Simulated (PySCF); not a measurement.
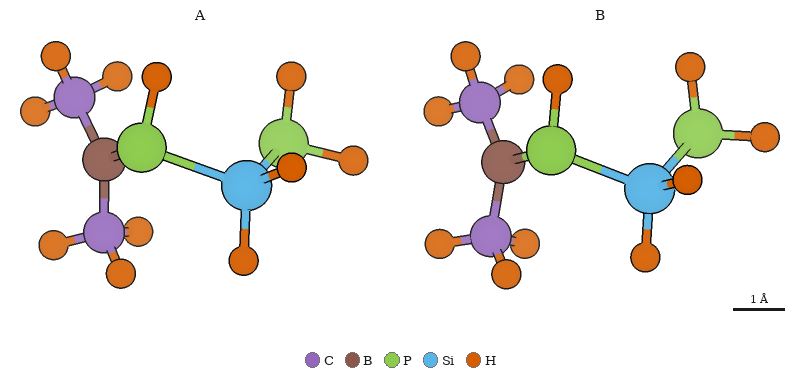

Two geometries of C$_{2}$H$_{11}$BP$_{2}$Si, drawn at one scale. One is the start of a relaxation, the other its converged end. Style: ball-and-stick. Shown at a tilt.

The calculation used PySCF, PBE0-D3(BJ)/def2-SVP geometry optimisation, gas phase. 

**Which one is relaxed?**

Structure A is the relaxed one. The start comes from GFN2-xTB. Its atoms were then displaced at random by about 0.03 Å. After 10 geometry steps the energy has fallen by 0.617 eV. An H atom moves most after the best rigid fit: 0.63 Å. Largest moves by element: H 0.63 Å, P 0.36 Å, C 0.28 Å, Si 0.17 Å, B 0.06 Å. Some distances before and after: P–Si 2.150 → 2.246 Å, H–Si 1.403 → 1.494 Å, B–C 1.481 → 1.569 Å, C–H 1.049 → 1.103 Å. Bond angles that change, for instance: B–C–H 114.7° → 105.5°, B–P–H 93.1° → 101.7°, H–C–H 98.5° → 106.2°.

Time and hardware: the PBE0-D3(BJ)/def2-SVP geometry optimisation behind this (17 atoms in its input) needed 1.8 min of wall time on one thread of Arm Neoverse V2, with a peak memory of 0.59 GiB. The host was shared with other jobs.
